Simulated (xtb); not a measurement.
# triplet C2F4 at 3 levels

Wanted: a comparison of 3 runs (GFN0-xTB, GFN1-xTB, GFN2-xTB) of triplet C2F4. 

Program for the calculation: xtb 6.7.1.

5 further runs of the same task are left out: 5 set aside as unsound or not needed.

## (1) The molecule

The species is C2F4 (6 atoms), meant as a triplet with charge 0. SMILES of the parent species: `FC(F)=C(F)F`. The coordinates come from a PBE0-D4/def2-TZVP relaxation. That shape belongs to the parent species and isn't relaxed for this state.

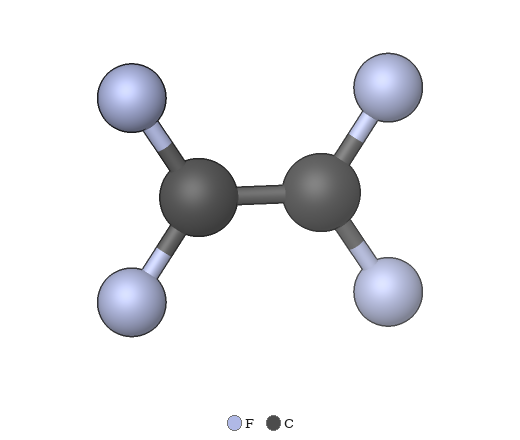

Viewed from a chosen angle; fluorine light blue, carbon dark grey.

## (2) Energy and forces at GFN0-xTB (run 1)

.CHRG

```
0
```

.UHF

```
2
```

coord

```
$coord angs
     1.1692000    -1.1345000    -0.7080000  F
     0.2025000    -0.6402000     0.0257000  C
    -0.3375000    -1.5206000     0.8323000  F
    -0.1884000     0.6188000    -0.0411000  C
     0.3515000     1.4993000    -0.8476000  F
    -1.1552000     1.1131000     0.6926000  F
$end
```

Started as:

```
$ xtb coord --gfn 0 --grad > xtb.out
```

The program printed:

```text
* xtb version 6.7.1
[...]
          :  # basis functions                  24          :
[...]
          :  # electrons                        36          :
[...]
 Zeroth order Hamiltonian       ...        0 min,  0.000 sec ( 15.628%)
[...]
         ::                     SUMMARY                     ::
         :::::::::::::::::::::::::::::::::::::::::::::::::::::
         :: total energy             -19.442124376305 Eh    ::
         :: gradient norm              0.238837478624 Eh/a0 ::
         :: HOMO-LUMO gap              5.085230710736 eV    ::
         ::.................................................::
         :: H0 energy                -19.441275417116 Eh    ::
         :: repulsion energy           0.126787165517 Eh    ::
         :: electrostat energy        -0.075934687736 Eh    ::
         :: -> Gsolv                   0.000000000000 Eh    ::
         ::    -> Gsasa                0.000000000000 Eh    ::
         ::    -> Gshift               0.000000000000 Eh    ::
         :: dispersion energy         -0.001181843343 Eh    ::
         :: short-range corr.         -0.050519593627 Eh    ::
         :: add. restraining           0.000000000000 Eh    ::
         :: total charge              -0.000000000000 e     ::
         :::::::::::::::::::::::::::::::::::::::::::::::::::::
[...]
        19        1.0000           -0.1974386              -5.3726 (HOMO)
        20                         -0.0105598              -0.2873 (LUMO)
[...]
     #   Z          covCN         q      C6AA      α(0)
     1   9 F        0.789    -0.203    11.320     3.876
     2   6 C        2.556     0.407    21.354     7.530
     3   9 F        0.789    -0.203    11.320     3.876
     4   6 C        2.556     0.407    21.354     7.530
     5   9 F        0.789    -0.203    11.320     3.876
     6   9 F        0.789    -0.203    11.320     3.876
[...]
     #   Z sym  total        # sym  WBO       # sym  WBO       # sym  WBO
 ---------------------------------------------------------------------------
     1   9 F    1.247 --     2 C    1.073
     2   6 C    3.239 --     1 F    1.073     3 F    1.073     4 C    1.052
     3   9 F    1.247 --     2 C    1.073
     4   6 C    3.238 --     5 F    1.073     6 F    1.073     2 C    1.052
     5   9 F    1.247 --     4 C    1.073
     6   9 F    1.247 --     4 C    1.073
 ---------------------------------------------------------------------------
[...]
          | TOTAL ENERGY              -19.442124376305 Eh   |
          | GRADIENT NORM               0.238837478624 Eh/α |
          | HOMO-LUMO GAP               5.085230710736 eV   |
           -------------------------------------------------
[...]
```

Standard error:

```text
normal termination of xtb
```

It took 0.034 s on 1 thread of Intel Xeon Platinum 8375C at 2.90GHz (Ice Lake), shared host.

## (3) Energy and gradient at GFN1-xTB (run 2)

input.xyz

```xyz
6

F      1.169200    -1.134500    -0.708000
C      0.202500    -0.640200     0.025700
F     -0.337500    -1.520600     0.832300
C     -0.188400     0.618800    -0.041100
F      0.351500     1.499300    -0.847600
F     -1.155200     1.113100     0.692600
```

Started as:

```
$ xtb input.xyz --grad --gfn 1 -u 2 > out.txt
```

The program printed:

```text
* xtb version 6.7.1
[...]
          :  # basis functions                  24          :
[...]
          :  # electrons                        36          :
[...]
          :  Hamiltonian                  GFN1-xTB          :
[...]
          :  net charge                          0          :
          :  unpaired electrons                  2          :
[...]
   *** convergence criteria satisfied after 8 iterations ***
[...]
         ::                     SUMMARY                     ::
         :::::::::::::::::::::::::::::::::::::::::::::::::::::
         :: total energy             -24.547537441199 Eh    ::
         :: gradient norm              0.289877593151 Eh/a0 ::
         :: HOMO-LUMO gap              4.913789016678 eV    ::
         ::.................................................::
         :: SCC energy               -24.642571474279 Eh    ::
         :: -> electrostatic           0.051126319943 Eh    ::
         :: repulsion energy           0.096225160000 Eh    ::
         :: dispersion energy         -0.001191126921 Eh    ::
         :: halogen bond corr.         0.000000000000 Eh    ::
         :: add. restraining           0.000000000000 Eh    ::
         :: total charge               0.000000000000 e     ::
         :::::::::::::::::::::::::::::::::::::::::::::::::::::
[...]
        19        1.0000           -0.2614860              -7.1154 (HOMO)
        20                         -0.0809076              -2.2016 (LUMO)
[...]
     #   Z sym  total        # sym  WBO       # sym  WBO       # sym  WBO
 ---------------------------------------------------------------------------
     1   9 F    1.177 --     2 C    1.064
     2   6 C    3.156 --     1 F    1.064     3 F    1.063     4 C    0.990
     3   9 F    1.177 --     2 C    1.063
     4   6 C    3.156 --     5 F    1.063     6 F    1.063     2 C    0.990
     5   9 F    1.177 --     4 C    1.063
     6   9 F    1.177 --     4 C    1.063
 ---------------------------------------------------------------------------
[...]
          | TOTAL ENERGY              -24.547537441199 Eh   |
          | GRADIENT NORM               0.289877593151 Eh/α |
          | HOMO-LUMO GAP               4.913789016678 eV   |
           -------------------------------------------------
[...]
```

Standard error:

```text
normal termination of xtb
```

It took 0.031 s on 1 thread of Intel Xeon Platinum 8375C at 2.90GHz (Ice Lake), shared host.

## (4) Energy and gradient at GFN2-xTB (run 3)

mol.xyz

```xyz
6
C2F4
F      1.16920    -1.13450    -0.70800
C      0.20250    -0.64020     0.02570
F     -0.33750    -1.52060     0.83230
C     -0.18840     0.61880    -0.04110
F      0.35150     1.49930    -0.84760
F     -1.15520     1.11310     0.69260
```

Started as:

```
$ xtb mol.xyz --json --grad --uhf 2 --gfn 2 --parallel 1 | tee out.txt
```

The program printed, shortened:

```text
* xtb version 6.7.1
[...]
          :  # basis functions                  24          :
[...]
          :  # electrons                        36          :
[...]
          :  Hamiltonian                  GFN2-xTB          :
[...]
          :  net charge                          0          :
          :  unpaired electrons                  2          :
[...]
   *** convergence criteria satisfied after 8 iterations ***
[...]
         ::                     SUMMARY                     ::
         :::::::::::::::::::::::::::::::::::::::::::::::::::::
         :: total energy             -22.965050206193 Eh    ::
         :: gradient norm              0.280225191730 Eh/a0 ::
         :: HOMO-LUMO gap              6.733062286308 eV    ::
         ::.................................................::
         :: SCC energy               -23.072578298748 Eh    ::
         :: -> isotropic ES            0.025311229071 Eh    ::
         :: -> anisotropic ES          0.004584208307 Eh    ::
         :: -> anisotropic XC         -0.018570411938 Eh    ::
         :: -> dispersion             -0.002405947410 Eh    ::
         :: repulsion energy           0.107528092555 Eh    ::
         :: add. restraining           0.000000000000 Eh    ::
         :: total charge              -0.000000000000 e     ::
         :::::::::::::::::::::::::::::::::::::::::::::::::::::
[...]
        19        1.0000           -0.2575479              -7.0082 (HOMO)
        20                         -0.0101124              -0.2752 (LUMO)
[...]
molecular dipole:
                 x           y           z       tot (Debye)
 q only:        0.000      -0.000      -0.000
   full:        0.000      -0.000      -0.000       0.001
molecular quadrupole (traceless):
[...]
          | TOTAL ENERGY              -22.965050206193 Eh   |
          | GRADIENT NORM               0.280225191730 Eh/α |
          | HOMO-LUMO GAP               6.733062286308 eV   |
           -------------------------------------------------
[...]
```

Standard error:

```text
normal termination of xtb
```

It took 0.034 s on 1 thread of Intel Xeon Platinum 8375C at 2.90GHz (Ice Lake), shared host.

## (5) Overview of the runs

```
run     level  energy (Eh)  dipole moment (D)  HOMO energy (eV)  LUMO energy (eV)  wall time
  1  GFN0-xTB   -19.442124               0.00             -5.37             -0.29    0.034 s
  2  GFN1-xTB   -24.547537               0.00             -7.12             -2.20    0.031 s
  3  GFN2-xTB   -22.965050               0.00             -7.01             -0.28    0.034 s
```

## (6) Results

```
                             quantity         value
                  run 3: total energy  -22.96505 Eh
                 run 3: dipole moment        0.00 D
   run 3: HOMO energy (partly filled)      -7.01 eV
                   run 3: LUMO energy      -0.28 eV
             run 3: dispersion energy  -6.32 kJ/mol
      run 3: largest force on an atom   10.025 eV/Å
run 3: mean polarisability (D4 model)    31.0 bohr³
```

**Reading.** Force-field and semi-empirical energies have zeros of their own, so their totals don't compare. All runs together took 0.099 s, the longest 0.034 s.
